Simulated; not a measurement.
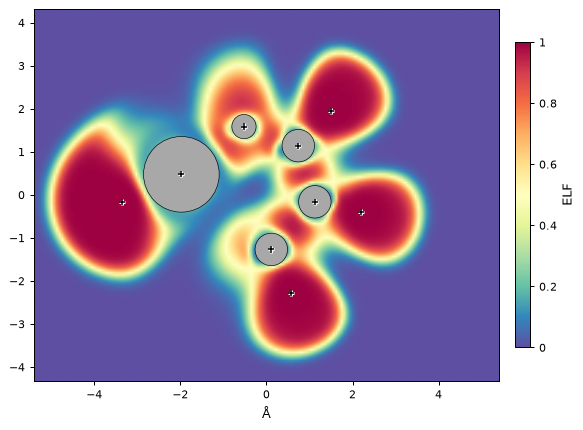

The electron localisation function on a plane through atoms (crosses mark nuclei in the plane; grey discs cover the cores).

These are results of isolated molecule in a Gaussian basis; Kohn-Sham density functional theory, functional PBE0, not measurements.

Candidates:
A. CH$_{2}$BrSi (charge −1)
B. CH$_{5}$AlBFO
C. C$_{3}$H$_{6}$OZn

> Which candidate gave the map?

Candidate C: C$_{3}$H$_{6}$OZn on the plane of atoms C2, C3 and H10, which holds C, O, Zn and H. C–O (1.34 Å): the ELF peaks at about 0.90 between the atoms (a polar covalent bond). C–C (1.36 Å): the ELF peaks at about 0.95 between the atoms, as expected for localised, covalent bonding.

Timing: 3 timed runs behind this (inputs of 5 to 11 atoms) took 6.9 to 13 s of wall time each, on 1 to 2 threads of Arm Neoverse V1. The hosts were shared, so the times are rough. The program was a development build.
